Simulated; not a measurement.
# Work function of Au(110) under I

PBE in the unnamed code; the work function is that of the covered face.

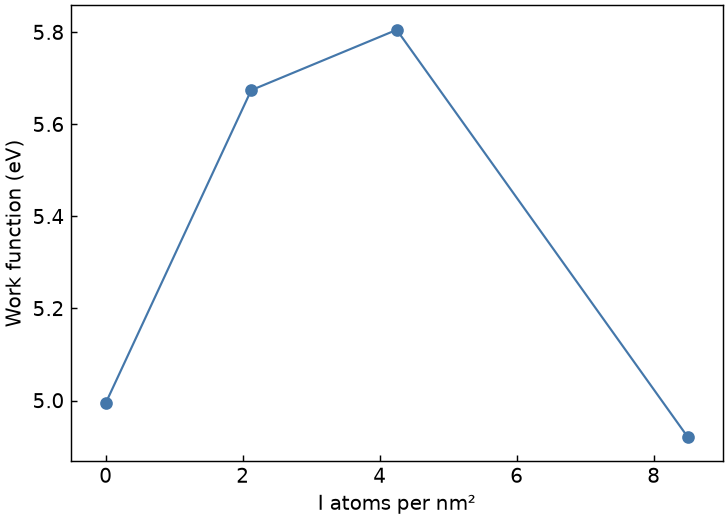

The clean face has 4.99 eV. With I the work function rises to 5.81 eV at 4.2 per nm², and then falls again to 4.92 eV. I was placed on top of metal atoms in every run. Whether layers this dense form on the real surface, or with other sites, isn't tested.

```
I per nm²  work function (eV)
     0.00                4.99
     2.12                5.67
     4.25                5.81
     8.50                4.92
```

Unless a measurement is named, the values are calculated.

Wall times in the study that this comes from, which may hold more runs than are used here (unnamed code, PBE, cutoff 420 eV), all on 4 threads of Arm Neoverse V1, shared host:

| run | formula | atoms | k-mesh | wall time |
| --- | --- | --- | --- | --- |
| relaxation of atoms | Au | 5 | 7×10×1 | 36 s |
| relaxation of atoms and DOS | Au20I | 21 | 4×5×1 | 11 min |
| relaxation of atoms and DOS | Au10I | 22 | 4×5×1 | 13 min |
| relaxation of atoms | Au5I | 6 | 7×10×1 | 61 s |
